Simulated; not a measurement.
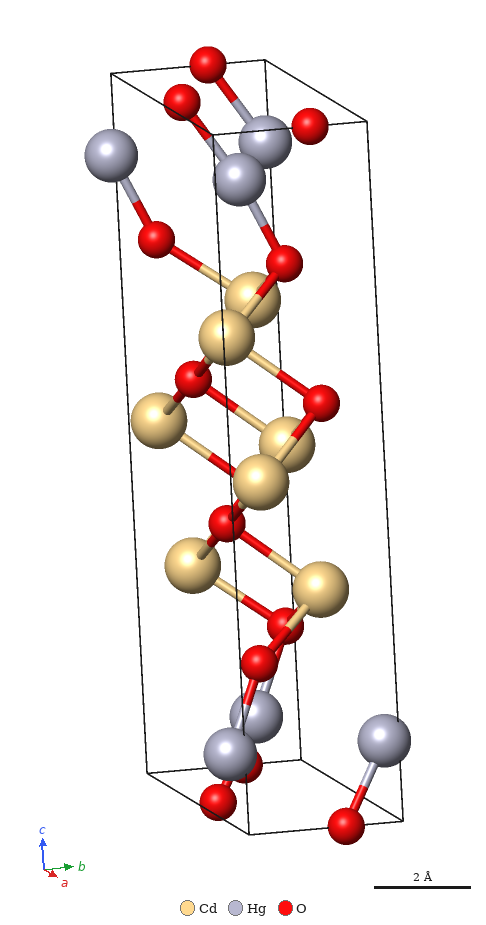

This ball-and-stick model is shown slightly off an axis. The frame is the conventional unit cell; atoms at its boundary are shown with their periodic copies. Cell: a = 5.99 Å, b = 3.46 Å, c = 14.79 Å, α = 90.00°, β = 98.26°, γ = 90.00°.

It goes back to a structure type filled with these elements by a generator (whether the compound takes this form wasn't checked). Earlier steps of the study, as a rule a relaxation of our own, may have changed the cell and positions, so they can lie some per cent off the listed ones. It was the input of a calculation with the program.

State composition, symmetry and coordination.

The formula is Cd$_{3}$Hg$_{2}$O$_{5}$. The symmetry is that of C2 (No. 5), on a base-centred monoclinic lattice. One cell contains 6 Cd, 4 Hg, 10 O, 20 atoms in all. About every Cd there are six O in an octahedral arrangement at about 2.3 to 2.4 Å. Each Hg has two O in a nearly linear arrangement at about 2.0 Å. O takes three kinds of site: 4c with six Cd in an octahedral arrangement at about 2.4 Å; 4c with three Cd and one Hg (about 2.3 to 2.4 Å to Cd, 2.0 Å to Hg); 2a with two Hg in a bent arrangement at about 2.0 Å. The bonds build a three-dimensional framework.

All computed values are from DFT PBE, scalar-relativistic, plane waves, PAW. Settings: a 420 eV plane-wave basis, k-points about 0.18 Å⁻¹ apart, Gaussian smearing of 0.01 eV, no spin polarisation.

What is the band gap, if any?

A semiconductor at this level, with a gap of 0.29 eV, indirect.

State the Bader charges by element.

Cd +1.17 to +1.21 e; Hg +0.85 e; O -1.16 to -0.90 e.

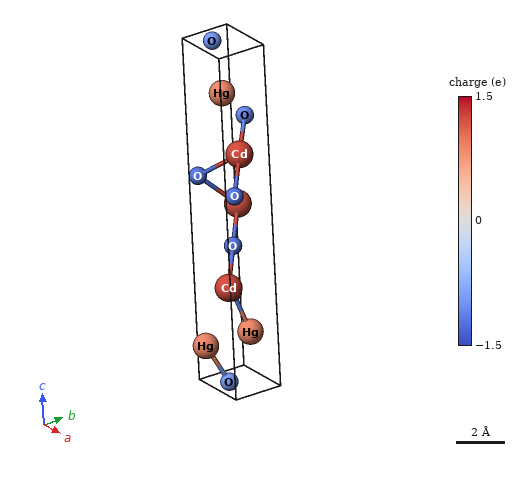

The atoms coloured by those charges. The run's cell of 10 atoms is drawn in a reduced setting, so axes and origin can differ from the first picture.

Does this geometry sit at a stationary point of the energy?

Yes. All forces vanish to within 0.01 eV/Å. The pressure is 0.0 GPa, close to zero.

Timing: the PBE single point behind this (10 atoms in its input) needed 6.6 min (wall time) on 4 threads of Intel Xeon at 2.5 GHz (Skylake/Cascade Lake), with a peak memory of 2.7 GiB. Command: `dft run input.yaml --threads 4 --pin off --max-ram 8192MiB --backend cpu --events-out ev --progress --plain --runs-dir out`. The host was shared with other jobs. The program was a development build.
